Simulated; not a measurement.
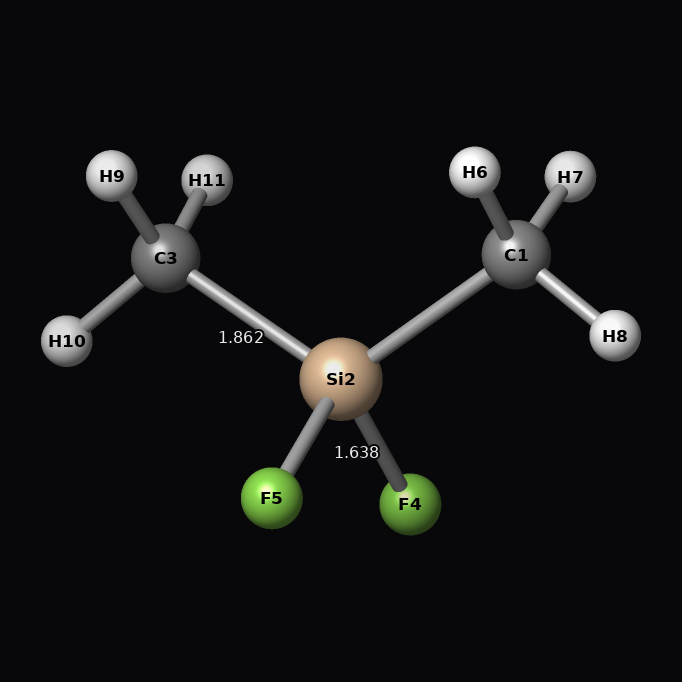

The numbers beside the sticks are distances in Å. Sticks don't show bond order. Computed geometry: PBE-D4/def2-SVP optimisation. No frequency run is at hand to confirm it as a minimum.

Assign a bond order to each marked bond.

Si2–C3 single; Si2–F4 single.

Give the structure as SMILES.

C[Si](C)(F)F

The calculation behind this (11 atoms in its input) took 6 s on 4 threads of Arm Neoverse V2. The host was shared, so the time is rough. The program was a development build.
